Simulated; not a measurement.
Single-point calculation, with input and output: CS

CS, computed with B97M-V/6-311+G**, RKS.

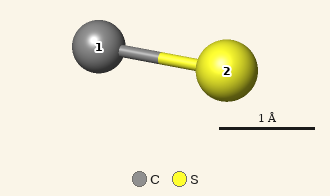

**Figure 1.** The structure (ball-and-stick view, seen at a tilt; atoms are numbered from 1 in the order of the input). Bond lengths as drawn: C–S 1.53 Å.

**Input file**
```yaml
crystal:
  periodic: [false, false, false]
  atoms:
    - {symbol: C, position_ang: [-0.952590, 0.337360, -0.947290]}
    - {symbol: S, position_ang: [-1.173430, 1.719410, -0.320350]}
basis:
  gaussian:
    orbitals: 6-311+G_st__st_.json
hamiltonian:
  xc: {name: B97M-V}
```

Machine: 1 thread of Intel Xeon @ 2.50GHz (Skylake/Cascade Lake), 189 GiB of memory available, shared host.

Launched with:
```bash
dft run molecule.yaml --threads 1 --pin off --max-ram 2610MiB --events-out events.jsonl --progress --plain --runs-dir runs
```

**Output**
```
Functional definition: B97M-V
  name "B97M-V"
  parameter cx00 = 1.000
  parameter cx01 = 1.308
  parameter cx02 = 1.901
  parameter cx10 = 0.416
  parameter cx11 = 3.070
  parameter css00 = 1.000
  parameter css02 = -1.855
  parameter css10 = -5.668
  parameter css32 = -20.497
  parameter css42 = -20.364
  parameter cos00 = 1.000
  parameter cos01 = 1.573
  parameter cos03 = -6.298
  parameter cos10 = 2.535
  parameter cos32 = -6.427
  parameter b = 6.0
  parameter c = 0.01
  gx(w, u) = cx00 + cx01*u + cx02*u^2 + (cx10 + cx11*u)*w
  gss(w, u) = css00 + css02*u^2 + css10*w + (css32*w^3 + css42*w^4)*u^2
  gos(w, u) = cos00 + cos01*u + cos03*u^3 + cos10*w + cos32*w^3*u^2
  exchange = spin_sum(e_x_unif_s*gx(b97_w, b97_u_x))
  correlation = spin_sum(e_c_pw_mod_same_spin*gss(b97_w, b97_u_same))
      + integral(e_c_pw_mod_opposite_spin*gos(b97_w_opposite, b97_u_opposite)) + vv10(b, c)
442 factors; their error is unknown
mean field evaluation 1: about -11861.8923 eV, gradient 4.7e1 eV
mean field evaluation 2: about -11838.8333 eV, gradient 8.9e1 eV
mean field evaluation 4: about -11867.7309 eV, gradient 2.7e0 eV
mean field evaluation 8: about -11867.7469 eV, gradient 8.1e-3 eV
mean field -11867.73271820 eV, -436.1311331559 hartree, gradient 3.8e-5 eV, S^2 0.000000; 0 other end points of the search recorded, 0 dependent functions left out
reference -11867.73277204 eV, -436.1311351343 hartree; 11, 11 occupied and 42, 42 virtual orbitals, 442 factors
Total energy: -11867.73277204 eV, -436.1311351343 hartree
```

**Summary**

```json
{"quantity": "outcome", "value": "converged"}
{"quantity": "total energy", "value": "−436.131135 hartree"}
{"quantity": "basis functions", "value": "53"}
{"quantity": "SCF solution under orbital rotations", "value": "stable"}
{"quantity": "wall time", "value": "3.3 s"}
{"quantity": "peak memory", "value": "0.11 GiB"}
```
